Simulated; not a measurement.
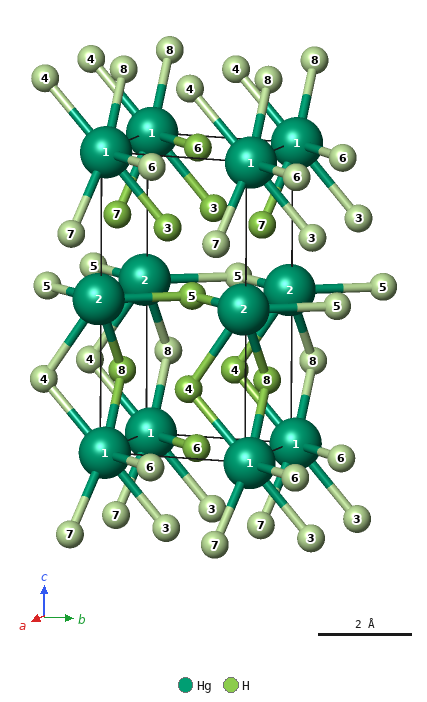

*The starting structure (ball-and-stick view of the cell of the calculation, seen slightly off an axis; neighbours outside the cell are drawn fainter; atoms are numbered from 1 in the order of the input).*

## HgH$_{3}$: geometry relaxation (part 1 of 2)

- system: HgH$_{3}$ (P1, 8 atoms in the cell)
- method: DFT PBE, scalar-relativistic, plane waves, PAW

The structure was made by swapping elements on the sites of another compound; it need not be a known phase. The run did not end well. It belongs to a series of runs on one base structure; here: Cu3Au (L1_2) type (Pm-3m, No. 221); cell x2, atoms moved at random (sigma 0.15 Å) and cell strained at random (1.5 %), then relaxed without symmetry. Figures and captions count atoms from 1; the log counts them from 0 in places.

**The input**
```yaml
crystal:
  lattice:
    - [-3.2495548318, 0.0235986627, -0.0460616603]
    - [-0.0460616603, 0.0373331475, -3.3134320417]
    - [0.0471973253, -6.5317992831, 0.0746662951]
  atoms:
    - { symbol: Hg, position: [0.0284431642, 0.0401393429, 1.0009355611] }
    - { symbol: Hg, position: [0.9531973236, -0.0308026796, 0.5049004488] }
    - { symbol: H, position: [0.9568279496, 0.4439487355, 0.759662269] }
    - { symbol: H, position: [0.9707032867, 0.5986134792, 0.2280074279] }
    - { symbol: H, position: [0.5632765637, 0.4915767994, 0.5085096223] }
    - { symbol: H, position: [0.5018615875, 0.5058880042, 0.9984846795] }
    - { symbol: H, position: [0.4504543682, 0.9360818281, 0.7529436327] }
    - { symbol: H, position: [0.5752357565, 1.0145544902, 0.2465563587] }
basis:
  ecutwfc: 420
kpoints:
  mp_grid: { grid: [8, 8, 4] }
hamiltonian:
  xc: pbe
scf:
  occupations: { method: gaussian, width: 0.1 }
output:
  forces: true
  stress: true
  eigenvalues: true
relax:
  adjacent_minimum: "off"
  f_tol: 0.015
  max_steps: 120
  cell: { stress_tol: 0.15 }
```

Launched with:
```bash
dft run input.yaml --threads 1 --pin off --max-ram 2560MiB --backend cpu --events-out ev --progress --plain --runs-dir out
```

**The program's output**
```
Engine: dft, x86_64-unknown-linux-gnu
Pseudopotentials: kind: paw
Pseudopotential: Hg, paw, valence charge 20, recommended cutoff 420 eV (normal), Hg.paw
Pseudopotential: H, paw, valence charge 1, recommended cutoff 420 eV (normal), H.paw
Functional definition: PBE
  parameter kappa = 0.804
  parameter beta = 0.06672455060314922
  exchange = pbe_x(kappa = kappa, mu = beta*pi^2/3)
  correlation = pbe_c(beta = beta)
Crystal: 8 atoms, lattice volume = 70.303 Å³
Basis set: ecut = 420 eV, 1401 PW (Γ), exchange–correlation on 48×48×90 points (8 copies of the dense FFT grid, shifted against one another)
Bands: 31, of which v1, the nominal top of the filled ones, is band 23 counted from 1 (22 counted from 0)
Symmetry: 1 space group operations
Space group: P1 (ITA 1), of the structure as read, at distance tolerance 4.1e-5 Å
k-points: 132 of 256 (time reversal used)
Non-local potential: Hg, projectors of the file, l = 0: 3, l = 1: 2, l = 2: 2, l = 3: 1
Non-local potential: H, projectors of the file, l = 0: 2, l = 1: 1
PAW form: soft (Blöchl's): semilocal exchange-correlation on the pseudo side does not see the compensation charge
PAW one-centre angular grid: Hg, 590 points (default); XC on 64 Gauss nodes
PAW one-centre angular grid: H, 110 points (default); XC on 64 Gauss nodes
Initial density: superposition of atomic densities (neutral atoms: chi_scale 0, normalization atom), corrected by the library's trained network
Initial wavefunctions: pseudopotential atomic-orbital guess
Functional: x = pbe(κ = 0.804, μ = 0.2195149727645171), c = pbe(β = 0.06672455060314922)
SCF iter   1: F=—  HF=-27713.139116 eV  |F-HF|=—  |Δ(HF+E_count)|=         —  Δρ=6.65e-3  dr2=3.51e-2  ethr=1.77e-3  ⟨swp⟩=5.7  Hψ=16468  notcnv=0  defer=85
preconditioner: auto → Kerker (q_TF=auto, 2.542 Å⁻¹)  [metal: Δε(μ)=0.029 eV  Ē_g=11.680 eV  σ=0.100 eV  W_gap=0.16  n_scr=16 (ndim 8)  ℏωp=24.3 eV  f_vac=0.000  D(μ)=2.95/eV (n_scr^D=28)]
SCF iter   2: F=—  HF=-27713.135806 eV  |F-HF|=—  |Δ(HF+E_count)|=   3.31e-3  Δρ=3.30e-3  dr2=9.42e-3  ethr=7.62e-5  ⟨swp⟩=1.0  Hψ=5148  notcnv=0  defer=108
SCF iter   3: F=—  HF=-27713.134310 eV  |F-HF|=—  |Δ(HF+E_count)|=   1.50e-3  Δρ=7.31e-4  dr2=3.99e-4  ethr=2.05e-5  ⟨swp⟩=2.6  Hψ=5356  notcnv=0  defer=108
SCF iter   4: F=—  HF=-27713.134339 eV  |F-HF|=—  |Δ(HF+E_count)|=   2.97e-5  Δρ=1.98e-4  dr2=4.74e-5  ethr=8.68e-7  ⟨swp⟩=2.1  Hψ=6197  notcnv=0  defer=108
SCF iter   5: F=—  HF=-27713.134353 eV  |F-HF|=—  |Δ(HF+E_count)|=   1.38e-5  Δρ=7.03e-5  dr2=5.91e-6  ethr=1.03e-7  ⟨swp⟩=2.8  Hψ=5851  notcnv=0  defer=108
SCF iter   6: F=—  HF=-27713.134355 eV  |F-HF|=—  |Δ(HF+E_count)|=   2.29e-6  Δρ=2.68e-5  dr2=4.69e-7  ethr=1.28e-8  ⟨swp⟩=2.1  Hψ=5762  notcnv=0  defer=108
SCF iter   7: F=-27713.134356 eV  HF=-27713.134356 eV  |F-HF|=6.29e-9  |Δ(HF+E_count)|=   3.39e-7  Δρ=6.22e-6  dr2=3.87e-8  ethr=2.17e-10  ⟨swp⟩=8.7  Hψ=18535  notcnv=0
SCF 1 converged in 7 iterations: F = -27713.134356 eV  dr2 = 3.87e-8
  greatest PAW one-centre occupation: 1.000 electrons in one spin orbital (limit 2), on the Hg atom at site 1 (counted from 0), in its partial waves of l = 0
relax step   1: F+E_penalty+E_count = -27713.13435564 eV  Δ(F+E_penalty+E_count) = +0.000e0 eV  max|allowed force component| = 5.407e-1 eV/Å  Δτ_max = 0.0000 Å  P = +3.244 GPa  Ω = 70.303 Å³  (7 SCF iters, dr2 threshold 1.00e-7 eV, accepted)
Crystal: 8 atoms, lattice volume = 75.497 Å³
Basis set: ecut = 420 eV, 1487 PW (Γ), exchange–correlation on 48×48×90 points (8 copies of the dense FFT grid, shifted against one another)
Initial density: handed on by an earlier stage of this run
Initial wavefunctions: those handed on with the density
iter 1 solved again at ethr=1.39e-4 eV; its pass at ethr=3.10e-3 eV (dr2=6.39e-2 eV) is discarded
SCF iter   1: F=—  HF=-27713.820874 eV  |F-HF|=—  |Δ(HF+E_count)|=         —  Δρ=1.16e-2  dr2=6.49e-2  ethr=1.39e-4  ⟨swp⟩=1.9  Hψ=21481  notcnv=0
preconditioner: auto → Kerker (q_TF=auto, 2.512 Å⁻¹)  [metal: Δε(μ)=0.003 eV  Ē_g=11.487 eV  σ=0.100 eV  W_gap=0.01  n_scr=16 (ndim 8)  ℏωp=23.4 eV  f_vac=0.004  D(μ)=2.22/eV (n_scr^D=16)]
SCF iter   2: F=—  HF=-27713.811932 eV  |F-HF|=—  |Δ(HF+E_count)|=   8.94e-3  Δρ=6.63e-3  dr2=2.49e-2  ethr=1.39e-4  ⟨swp⟩=1.0  Hψ=4092  notcnv=0
SCF iter   3: F=—  HF=-27713.808099 eV  |F-HF|=—  |Δ(HF+E_count)|=   3.83e-3  Δρ=1.05e-3  dr2=9.94e-4  ethr=5.42e-5  ⟨swp⟩=2.8  Hψ=6488  notcnv=0
SCF iter   4: F=—  HF=-27713.808108 eV  |F-HF|=—  |Δ(HF+E_count)|=   8.72e-6  Δρ=2.43e-4  dr2=8.38e-5  ethr=2.16e-6  ⟨swp⟩=2.4  Hψ=6509  notcnv=0
SCF iter   5: F=—  HF=-27713.808102 eV  |F-HF|=—  |Δ(HF+E_count)|=   5.69e-6  Δρ=9.70e-5  dr2=1.12e-5  ethr=1.82e-7  ⟨swp⟩=2.6  Hψ=5852  notcnv=0
SCF iter   6: F=—  HF=-27713.808106 eV  |F-HF|=—  |Δ(HF+E_count)|=   4.27e-6  Δρ=2.85e-5  dr2=1.15e-6  ethr=2.44e-8  ⟨swp⟩=2.0  Hψ=5780  notcnv=0
SCF iter   7: F=-27713.808107 eV  HF=-27713.808107 eV  |F-HF|=2.04e-8  |Δ(HF+E_count)|=   4.07e-7  Δρ=9.18e-6  dr2=8.46e-8  ethr=1.74e-9  ⟨swp⟩=5.2  Hψ=16447  notcnv=0
SCF 2 converged in 7 iterations: F = -27713.808107 eV  dr2 = 8.46e-8
relax step   2: F+E_penalty+E_count = -27713.80810662 eV  Δ(F+E_penalty+E_count) = -6.738e-1 eV  max|allowed force component| = 7.043e-1 eV/Å  Δτ_max = 0.1670 Å  P = -0.702 GPa  Ω = 75.497 Å³  energy of the carried Pulay correction = -5.518e-3 eV  (7 SCF iters, dr2 threshold 8.00e-7 eV, accepted)
[... from here on the SCF iterations and repeated set-up lines of each step are left out, up to the last step ...]
SCF 3 converged in 7 iterations: F = -27714.699974 eV  dr2 = 2.76e-7
relax step   3: F+E_penalty+E_count = -27714.69997375 eV  Δ(F+E_penalty+E_count) = -8.919e-1 eV  max|allowed force component| = 7.512e-1 eV/Å  Δτ_max = 0.1950 Å  P = +0.639 GPa  Ω = 76.454 Å³  energy of the carried Pulay correction = -6.492e-3 eV  (7 SCF iters, dr2 threshold 8.00e-7 eV, accepted)
SCF 4 converged in 7 iterations: F = -27715.680543 eV  dr2 = 1.18e-7
relax step   4: F+E_penalty+E_count = -27715.68054324 eV  Δ(F+E_penalty+E_count) = -9.806e-1 eV  max|allowed force component| = 7.973e-1 eV/Å  Δτ_max = 0.1948 Å  P = +1.397 GPa  Ω = 79.005 Å³  energy of the carried Pulay correction = -9.028e-3 eV  (7 SCF iters, dr2 threshold 8.00e-7 eV, accepted)
SCF 5 converged in 6 iterations: F = -27716.446351 eV  dr2 = 6.62e-7
relax step   5: F+E_penalty+E_count = -27716.44635146 eV  Δ(F+E_penalty+E_count) = -7.658e-1 eV  max|allowed force component| = 6.436e-1 eV/Å  Δτ_max = 0.1949 Å  P = +4.459 GPa  Ω = 81.501 Å³  energy of the carried Pulay correction = -1.143e-2 eV  (6 SCF iters, dr2 threshold 8.00e-7 eV, accepted)
SCF 6 converged in 6 iterations: F = -27716.944915 eV  dr2 = 3.83e-7
relax step   6: F+E_penalty+E_count = -27716.94491517 eV  Δ(F+E_penalty+E_count) = -4.986e-1 eV  max|allowed force component| = 5.333e-1 eV/Å  Δτ_max = 0.2000 Å  P = +3.870 GPa  Ω = 85.271 Å³  energy of the carried Pulay correction = -1.491e-2 eV  (6 SCF iters, dr2 threshold 8.00e-7 eV, accepted)
SCF 7 converged in 6 iterations: F = -27717.273875 eV  dr2 = 3.74e-7
relax step   7: F+E_penalty+E_count = -27717.27387452 eV  Δ(F+E_penalty+E_count) = -3.290e-1 eV  max|allowed force component| = 2.818e-1 eV/Å  Δτ_max = 0.1927 Å  P = +0.488 GPa  Ω = 90.446 Å³  energy of the carried Pulay correction = -1.942e-2 eV  (6 SCF iters, dr2 threshold 8.00e-7 eV, accepted)
SCF 8 converged in 6 iterations: F = -27717.426689 eV  dr2 = 9.33e-8
relax step   8: F+E_penalty+E_count = -27717.42668914 eV  Δ(F+E_penalty+E_count) = -1.528e-1 eV  max|allowed force component| = 5.239e-1 eV/Å  Δτ_max = 0.1053 Å  P = +0.523 GPa  Ω = 91.702 Å³  energy of the carried Pulay correction = -2.047e-2 eV  (6 SCF iters, dr2 threshold 8.00e-7 eV, accepted)
SCF 9 converged in 7 iterations: F = -27717.724454 eV  dr2 = 1.80e-7
relax step   9: F+E_penalty+E_count = -27717.72445383 eV  Δ(F+E_penalty+E_count) = -2.978e-1 eV  max|allowed force component| = 9.538e-1 eV/Å  Δτ_max = 0.1949 Å  P = +1.369 GPa  Ω = 92.761 Å³  energy of the carried Pulay correction = -2.135e-2 eV  (7 SCF iters, dr2 threshold 8.00e-7 eV, accepted)
SCF 10 converged in 7 iterations: F = -27717.804220 eV  dr2 = 2.50e-7
relax step  10: F+E_penalty+E_count = -27717.80421978 eV  Δ(F+E_penalty+E_count) = -7.977e-2 eV  max|allowed force component| = 1.417e0 eV/Å  Δτ_max = 0.1945 Å  P = +2.589 GPa  Ω = 94.943 Å³  energy of the carried Pulay correction = -2.312e-2 eV  (7 SCF iters, dr2 threshold 8.00e-7 eV, accepted)
SCF 11 converged in 6 iterations: F = -27717.911810 eV  dr2 = 2.83e-7
relax step  11: F+E_penalty+E_count = -27717.91181002 eV  Δ(F+E_penalty+E_count) = -1.076e-1 eV  max|allowed force component| = 9.257e-1 eV/Å  Δτ_max = 0.1586 Å  P = -0.260 GPa  Ω = 97.486 Å³  energy of the carried Pulay correction = -2.512e-2 eV  (6 SCF iters, dr2 threshold 8.00e-7 eV, accepted)
SCF 12 converged in 7 iterations: F = -27718.080061 eV  dr2 = 9.93e-8
relax step  12: F+E_penalty+E_count = -27718.08006110 eV  Δ(F+E_penalty+E_count) = -1.683e-1 eV  max|allowed force component| = 8.397e-1 eV/Å  Δτ_max = 0.2000 Å  P = -0.246 GPa  Ω = 98.374 Å³  energy of the carried Pulay correction = -2.581e-2 eV  (7 SCF iters, dr2 threshold 8.00e-7 eV, accepted)
SCF 13 converged in 6 iterations: F = -27718.409670 eV  dr2 = 3.37e-7
relax step  13: F+E_penalty+E_count = -27718.40966950 eV  Δ(F+E_penalty+E_count) = -3.296e-1 eV  max|allowed force component| = 9.770e-1 eV/Å  Δτ_max = 0.1943 Å  P = +0.534 GPa  Ω = 99.107 Å³  energy of the carried Pulay correction = -2.637e-2 eV  (6 SCF iters, dr2 threshold 8.00e-7 eV, accepted)
SCF 14 converged in 6 iterations: F = -27718.723778 eV  dr2 = 2.55e-7
relax step  14: F+E_penalty+E_count = -27718.72377819 eV  Δ(F+E_penalty+E_count) = -3.141e-1 eV  max|allowed force component| = 7.977e-1 eV/Å  Δτ_max = 0.1956 Å  P = +0.238 GPa  Ω = 100.263 Å³  energy of the carried Pulay correction = -2.725e-2 eV  (6 SCF iters, dr2 threshold 8.00e-7 eV, accepted)
SCF 15 converged in 7 iterations: F = -27718.911407 eV  dr2 = 9.79e-8
relax step  15: F+E_penalty+E_count = -27718.91140679 eV  Δ(F+E_penalty+E_count) = -1.876e-1 eV  max|allowed force component| = 1.351e0 eV/Å  Δτ_max = 0.1950 Å  P = -0.811 GPa  Ω = 101.147 Å³  energy of the carried Pulay correction = -2.791e-2 eV  (7 SCF iters, dr2 threshold 8.00e-7 eV, accepted)
SCF 16 converged in 8 iterations: F = -27719.088970 eV  dr2 = 3.48e-7
relax step  16: F+E_penalty+E_count = -27719.08896960 eV  Δ(F+E_penalty+E_count) = -1.776e-1 eV  max|allowed force component| = 8.119e-1 eV/Å  Δτ_max = 0.2000 Å  P = +0.003 GPa  Ω = 100.507 Å³  energy of the carried Pulay correction = -2.743e-2 eV  (8 SCF iters, dr2 threshold 8.00e-7 eV, accepted)
SCF 17 converged in 6 iterations: F = -27719.210904 eV  dr2 = 4.43e-7
relax step  17: F+E_penalty+E_count = -27719.21090367 eV  Δ(F+E_penalty+E_count) = -1.219e-1 eV  max|allowed force component| = 1.960e-1 eV/Å  Δτ_max = 0.1949 Å  P = +0.669 GPa  Ω = 100.340 Å³  energy of the carried Pulay correction = -2.731e-2 eV  (6 SCF iters, dr2 threshold 8.00e-7 eV, accepted)
SCF 18 converged in 8 iterations: F = -27719.266231 eV  dr2 = 4.26e-7
relax step  18: F+E_penalty+E_count = -27719.26623115 eV  Δ(F+E_penalty+E_count) = -5.533e-2 eV  max|allowed force component| = 1.217e-1 eV/Å  Δτ_max = 0.1660 Å  P = -0.391 GPa  Ω = 103.363 Å³  energy of the carried Pulay correction = -2.954e-2 eV  (8 SCF iters, dr2 threshold 8.00e-7 eV, accepted)
SCF 19 converged in 8 iterations: F = -27719.250236 eV  dr2 = 3.84e-7
relax step  19: F+E_penalty+E_count = -27719.25023627 eV  Δ(F+E_penalty+E_count) = +1.599e-2 eV  max|allowed force component| = 2.730e-1 eV/Å  Δτ_max = 0.1925 Å  P = +1.045 GPa  Ω = 100.601 Å³  energy of the carried Pulay correction = -2.750e-2 eV  (8 SCF iters, dr2 threshold 8.00e-7 eV, rejected (line search))
SCF 20 converged in 11 iterations: F = -27719.284620 eV  dr2 = 2.23e-10
relax step  20: F+E_penalty+E_count = -27719.28462044 eV  Δ(F+E_penalty+E_count) = -1.839e-2 eV  max|allowed force component| = 5.161e-2 eV/Å  Δτ_max = 0.0963 Å  P = -0.082 GPa  Ω = 102.475 Å³  energy of the carried Pulay correction = -2.889e-2 eV  (11 SCF iters, accepted)
SCF 21 converged in 7 iterations: F = -27719.288509 eV  dr2 = 1.61e-7
relax step  21: F+E_penalty+E_count = -27719.28850895 eV  Δ(F+E_penalty+E_count) = -3.889e-3 eV  max|allowed force component| = 1.700e-2 eV/Å  Δτ_max = 0.0611 Å  P = -0.066 GPa  Ω = 102.339 Å³  energy of the carried Pulay correction = -2.879e-2 eV  (7 SCF iters, dr2 threshold 1.98e-7 eV, accepted)
SCF 22 converged in 7 iterations: F = -27719.290153 eV  dr2 = 4.63e-9
relax step  22: F+E_penalty+E_count = -27719.29015275 eV  Δ(F+E_penalty+E_count) = -1.644e-3 eV  max|allowed force component| = 1.639e-2 eV/Å  Δτ_max = 0.0696 Å  P = +0.030 GPa  Ω = 102.095 Å³  energy of the carried Pulay correction = -2.861e-2 eV  (7 SCF iters, dr2 threshold 1.81e-8 eV, accepted)
SCF 23 converged in 6 iterations: F = -27719.275427 eV  dr2 = 3.00e-8
relax step  23: F+E_penalty+E_count = -27719.27542718 eV  Δ(F+E_penalty+E_count) = +1.473e-2 eV  max|allowed force component| = 6.616e-1 eV/Å  Δτ_max = 0.0610 Å  P = -0.336 GPa  Ω = 101.894 Å³  energy of the carried Pulay correction = -2.846e-2 eV  (6 SCF iters, dr2 threshold 8.44e-8 eV, rejected (line search))
SCF 24 converged in 8 iterations: F = -27719.291230 eV  dr2 = 2.06e-10
relax step  24: F+E_penalty+E_count = -27719.29122961 eV  Δ(F+E_penalty+E_count) = -1.077e-3 eV  max|allowed force component| = 9.717e-3 eV/Å  Δτ_max = 0.0305 Å  P = +0.014 GPa  Ω = 102.115 Å³  energy of the carried Pulay correction = -2.863e-2 eV  (8 SCF iters, accepted)
SCF 25 converged in 8 iterations: F = -27719.288246 eV  dr2 = 1.32e-10
relax step  25: F+E_penalty+E_count = -27719.28824636 eV  Δ(F+E_penalty+E_count) = +2.983e-3 eV  max|allowed force component| = 3.425e-1 eV/Å  Δτ_max = 0.0611 Å  P = -0.179 GPa  Ω = 102.122 Å³  energy of the carried Pulay correction = -2.863e-2 eV  (8 SCF iters, rejected (line search))
SCF 26 converged in 8 iterations: F = -27719.291419 eV  dr2 = 6.81e-11
relax step  26: F+E_penalty+E_count = -27719.29141872 eV  Δ(F+E_penalty+E_count) = -1.891e-4 eV  max|allowed force component| = 1.050e-2 eV/Å  Δτ_max = 0.0125 Å  P = +0.005 GPa  Ω = 102.125 Å³  energy of the carried Pulay correction = -2.863e-2 eV  (8 SCF iters, accepted)
SCF 27 converged in 8 iterations: F = -27719.291372 eV  dr2 = 2.05e-10
relax step  27: F+E_penalty+E_count = -27719.29137222 eV  Δ(F+E_penalty+E_count) = +4.650e-5 eV  max|allowed force component| = 3.527e-2 eV/Å  Δτ_max = 0.0364 Å  P = -0.033 GPa  Ω = 102.115 Å³  energy of the carried Pulay correction = -2.863e-2 eV  (8 SCF iters, rejected (line search))
SCF 28 converged in 8 iterations: F = -27719.291738 eV  dr2 = 8.97e-11
relax step  28: F+E_penalty+E_count = -27719.29173834 eV  Δ(F+E_penalty+E_count) = -3.196e-4 eV  max|allowed force component| = 9.802e-3 eV/Å  Δτ_max = 0.0178 Å  P = +0.000 GPa  Ω = 102.097 Å³  energy of the carried Pulay correction = -2.861e-2 eV  (8 SCF iters, accepted)
SCF 29 converged in 7 iterations: F = -27719.291910 eV  dr2 = 4.08e-10
relax step  29: F+E_penalty+E_count = -27719.29191001 eV  Δ(F+E_penalty+E_count) = -1.717e-4 eV  max|allowed force component| = 6.193e-2 eV/Å  Δτ_max = 0.0247 Å  P = -0.056 GPa  Ω = 102.053 Å³  energy of the carried Pulay correction = -2.858e-2 eV  (7 SCF iters, accepted)
SCF 30 converged in 6 iterations: F = -27719.291746 eV  dr2 = 2.90e-8
relax step  30: F+E_penalty+E_count = -27719.29174591 eV  Δ(F+E_penalty+E_count) = +1.641e-4 eV  max|allowed force component| = 2.135e-2 eV/Å  Δτ_max = 0.0375 Å  P = +0.146 GPa  Ω = 101.664 Å³  energy of the carried Pulay correction = -2.829e-2 eV  (6 SCF iters, dr2 threshold 2.40e-7 eV, rejected (line search))
SCF 31 converged in 8 iterations: F = -27719.292228 eV  dr2 = 1.95e-10
relax step  31: F+E_penalty+E_count = -27719.29222816 eV  Δ(F+E_penalty+E_count) = -3.181e-4 eV  max|allowed force component| = 7.276e-3 eV/Å  Δτ_max = 0.0188 Å  P = -0.009 GPa  Ω = 102.009 Å³  energy of the carried Pulay correction = -2.855e-2 eV  (8 SCF iters, accepted)
SCF 32 converged in 7 iterations: F = -27719.418773 eV  dr2 = 3.21e-10
relax step  32: F+E_penalty+E_count = -27719.41877318 eV  Δ(F+E_penalty+E_count) = -1.265e-1 eV  max|allowed force component| = 8.344e-3 eV/Å  Δτ_max = 0.0000 Å  P = +1.582 GPa  Ω = 102.009 Å³  stress off target by 2.17e0 GPa  SCF on the basis re-selected at this cell (its energy is not comparable with the rows above)  (7 SCF iters)
SCF 33 converged in 4 iterations: F = -27719.426072 eV  dr2 = 3.58e-7
relax step  33: F+E_penalty+E_count = -27719.42607231 eV  Δ(F+E_penalty+E_count) = -7.299e-3 eV  max|allowed force component| = 1.667e-2 eV/Å  Δτ_max = 0.0035 Å  P = +1.416 GPa  Ω = 102.762 Å³  energy of the carried Pulay correction = -6.816e-4 eV  (4 SCF iters, dr2 threshold 8.00e-7 eV, accepted)
SCF 34 converged in 4 iterations: F = -27719.435949 eV  dr2 = 7.84e-7
relax step  34: F+E_penalty+E_count = -27719.43594916 eV  Δ(F+E_penalty+E_count) = -9.877e-3 eV  max|allowed force component| = 3.228e-2 eV/Å  Δτ_max = 0.0052 Å  P = +1.164 GPa  Ω = 103.918 Å³  energy of the carried Pulay correction = -1.768e-3 eV  (4 SCF iters, dr2 threshold 8.00e-7 eV, accepted)
SCF 35 converged in 5 iterations: F = -27719.448059 eV  dr2 = 1.38e-7
relax step  35: F+E_penalty+E_count = -27719.44805918 eV  Δ(F+E_penalty+E_count) = -1.211e-2 eV  max|allowed force component| = 4.772e-2 eV/Å  Δτ_max = 0.0088 Å  P = +0.861 GPa  Ω = 105.585 Å³  energy of the carried Pulay correction = -3.418e-3 eV  (5 SCF iters, dr2 threshold 8.00e-7 eV, accepted)
SCF 36 converged in 6 iterations: F = -27719.462755 eV  dr2 = 1.59e-7
relax step  36: F+E_penalty+E_count = -27719.46275484 eV  Δ(F+E_penalty+E_count) = -1.470e-2 eV  max|allowed force component| = 7.404e-2 eV/Å  Δτ_max = 0.0633 Å  P = +0.693 GPa  Ω = 108.008 Å³  energy of the carried Pulay correction = -5.981e-3 eV  (6 SCF iters, dr2 threshold 8.00e-7 eV, accepted)
SCF 37 converged in 5 iterations: F = -27719.479994 eV  dr2 = 6.29e-7
relax step  37: F+E_penalty+E_count = -27719.47999442 eV  Δ(F+E_penalty+E_count) = -1.724e-2 eV  max|allowed force component| = 4.292e-2 eV/Å  Δτ_max = 0.0229 Å  P = +0.393 GPa  Ω = 111.321 Å³  energy of the carried Pulay correction = -9.867e-3 eV  (5 SCF iters, dr2 threshold 8.00e-7 eV, accepted)
SCF 38 converged in 6 iterations: F = -27719.495734 eV  dr2 = 2.44e-7
relax step  38: F+E_penalty+E_count = -27719.49573357 eV  Δ(F+E_penalty+E_count) = -1.574e-2 eV  max|allowed force component| = 3.692e-2 eV/Å  Δτ_max = 0.0677 Å  P = +0.259 GPa  Ω = 115.189 Å³  energy of the carried Pulay correction = -1.495e-2 eV  (6 SCF iters, dr2 threshold 8.00e-7 eV, accepted)
SCF 39 converged in 6 iterations: F = -27719.503129 eV  dr2 = 2.96e-7
relax step  39: F+E_penalty+E_count = -27719.50312924 eV  Δ(F+E_penalty+E_count) = -7.396e-3 eV  max|allowed force component| = 3.476e-2 eV/Å  Δτ_max = 0.0695 Å  P = +0.079 GPa  Ω = 120.551 Å³  energy of the carried Pulay correction = -2.306e-2 eV  (6 SCF iters, dr2 threshold 8.00e-7 eV, accepted)
SCF 40 converged in 7 iterations: F = -27719.498161 eV  dr2 = 4.73e-8
```

The PBE cell relaxation behind this (8 atoms in its input) was stopped at its time limit after 14 min of wall time on one thread of Intel Xeon Platinum 8488C (Sapphire Rapids), with a peak memory of 0.6 GiB. The host was shared with other jobs. The program was a development build.
